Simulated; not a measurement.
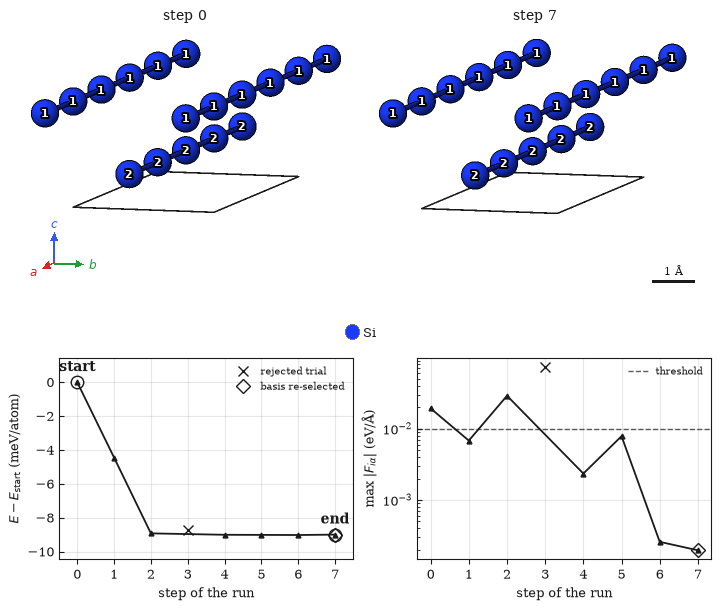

First and last geometry of a relaxation of a free-standing layer of Si (a generated structure, set up in Pmmn), with the history of the run. A ball-and-stick model of the 3 × 1 repeat of the cell, outlined in the plane, without the vacuum, seen slightly off an axis.

Level of theory: DFT PBE, scalar-relativistic, plane waves, PAW.

Input
```yaml
crystal:
  lattice:
    - [2.4040402747, 0.0, 0.0]
    - [0.0, 3.497627921, 0.0]
    - [0.0, 0.0, 27.40863424]
  atoms:
    - { symbol: Si, position: [0.0, 0.0, 0.3200201587] }
    - { symbol: Si, position: [0.5, 0.5, 0.2637374945] }
  periodic: [true, true, false]
basis:
  ecutwfc: 420
kpoints:
  mp_grid: { grid: [22, 16, 1] }
hamiltonian:
  xc: pbe
scf:
  occupations: { method: gaussian, width: 0.1 }
output:
  forces: true
  stress: true
  eigenvalues: true
relax:
  adjacent_minimum: "off"
  f_tol: 0.01
  max_steps: 80
  cell: { stress_2d_tol: 0.02 }
```

Launched with:
```bash
dft run input.yaml --threads 1 --pin off --max-ram 2048MiB --backend cpu --events-out ev --progress --plain --runs-dir out
```

> Did the run converge, and what did it change?

It converged. The largest moves relative to the cell and the layer's centre, 0.017 Å, are those of Si1 and Si2. Si1 goes along the normal (+c). In the plane the drawn cell goes a 7.212 → 7.337 Å (+1.7 %), b 3.498 → 3.370 Å (−3.6 %). Some distances before and after: Si1–Si1 2.404 → 2.446 Å. The energy falls by 9.0 meV per atom in 5 accepted moves (7 points after the start). The largest force component goes from 0.019 to 0.0002 eV/Å. The line search rejected the trial step at point 3 of the run, counted from 0. The SCF was repeated once at an unchanged geometry on a basis and grid sized afresh for the cell, which shifted the energy by less than 0.05 meV per atom at most. The run took 3.1 min on 1 thread of Intel(R) Xeon(R) Platinum 8259CL CPU @ 2.50GHz (Skylake/Cascade Lake), with other jobs on the host, peak memory 0.65 GiB.

```tsv
step	E − E(0), meV/atom	largest force component, eV/Å	note
0	0.00	0.0192	
1	-4.45	0.0068	
2	-8.92	0.0290	
3	-8.74	0.0735	rejected
4	-9.00	0.0023	
5	-9.01	0.0079	
6	-9.02	0.0003	
7	-8.99	0.0002	same geometry, new basis
```
